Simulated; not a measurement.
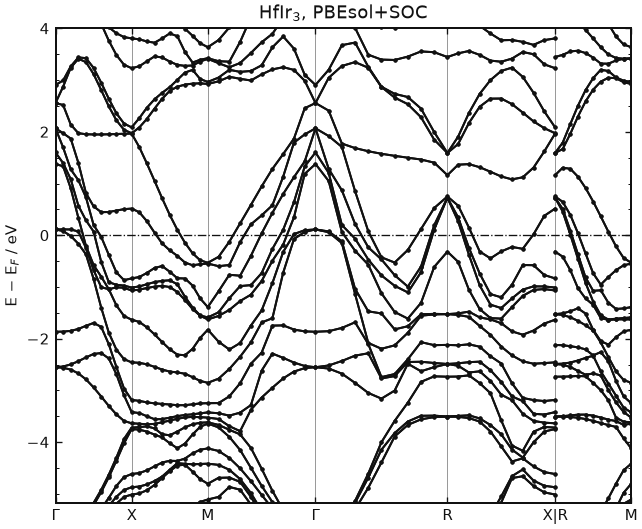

Band structure. Energies are counted from the Fermi level.

What lattice type does the k path imply?

A simple cubic lattice: the path Γ–X–M–Γ–R–X|R–M runs through the special points of its Brillouin zone.

This input was run:

```
crystal:
  lattice:
    - [3.9259976909, 0.0, 0.0]
    - [0.0, 3.9259976909, 0.0]
    - [0.0, 0.0, 3.9259976909]
  atoms:
    - { symbol: Hf, position: [0.0, 0.0, 0.0] }
    - { symbol: Ir, position: [0.0, 0.5, 0.5] }
    - { symbol: Ir, position: [0.5, 0.5, 0.0] }
    - { symbol: Ir, position: [0.5, 0.0, 0.5] }
basis:
  ecutwfc: 420
  ecutrho_ratio: 4
kpoints:
  mp_grid: { grid: [6, 6, 6] }
  band_path:
    path:
      - [[0.0, 0.0, 0.0], [0.0, 0.5, 0.0], [0.5, 0.5, 0.0], [0.0, 0.0, 0.0], [0.5, 0.5, 0.5], [0.0, 0.5, 0.0]]
      - [[0.5, 0.5, 0.5], [0.5, 0.5, 0.0]]
    npoints: 10
hamiltonian:
  xc: pbesol
scf:
  occupations: { method: gaussian, width: 0.05 }
output:
  forces: true
  stress: true
  eigenvalues: true
  populations: true
  eigenstates:
    nscf_kmesh: { grid: [12, 12, 12] }
    de_dk: true
    e_range: [-2.5, 2.5]
  write_density: true
  write_potential: true
  elf: true
  volumetric_format: npy
magnetization:
  noncollinear: true
  spin_orbit: true
```

Launched with:
```bash
dft run input.yaml --threads 8 --pin off --max-ram 15360MiB --backend cpu --events-out ev --progress --plain --runs-dir out
```

Is there a gap at the Fermi level?

A metal: 14 spinor bands cross the Fermi level along this path (the two partners of a degenerate pair count as two).

Which levels at R lie nearest to the Fermi level?

At R the nearest levels lie 0.32 eV below and 0.73 eV above the Fermi level.

On which lines of the path do bands cross the Fermi level?

Bands cross the Fermi level on every line of the path.

The PBEsol single point with spin-orbit coupling behind this (4 atoms in its input) took 38 s of wall time on 8 threads of Arm Neoverse V1, with a peak memory of 1.3 GiB. The host was shared, and the program was a development build.
